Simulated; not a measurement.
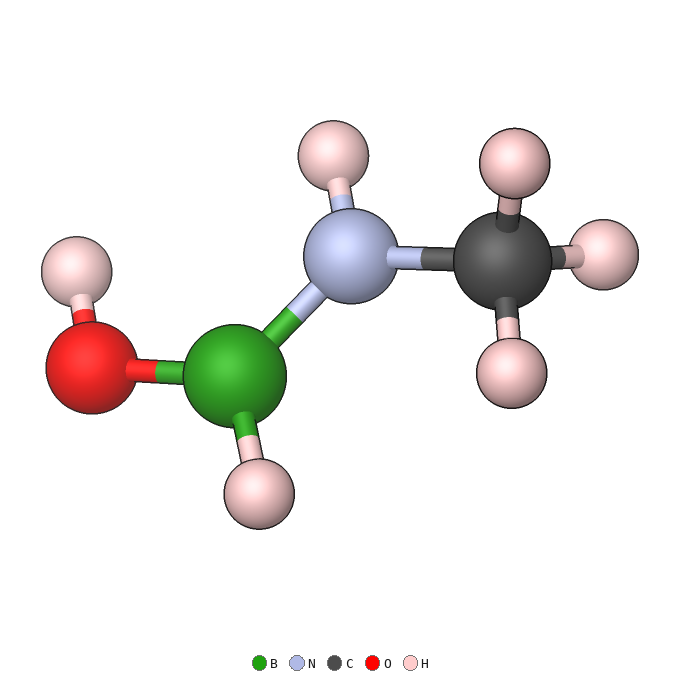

The computed structure is the end point of a PBE0-D4/def2-TZVP optimisation. Properties computed with RKS PBE0-D4/def2-TZVP.

What does the calculation give?

The species is CH6BNO.
- dipole moment: 2.88 D
- dispersion correction: −10.7 kJ/mol

Time and hardware: the PBE0-D4/def2-TZVP run behind this (10 atoms in its input) took 33 s of wall time on 4 threads of Arm Neoverse V2. The host was shared, so the time is rough. The program was a development build.
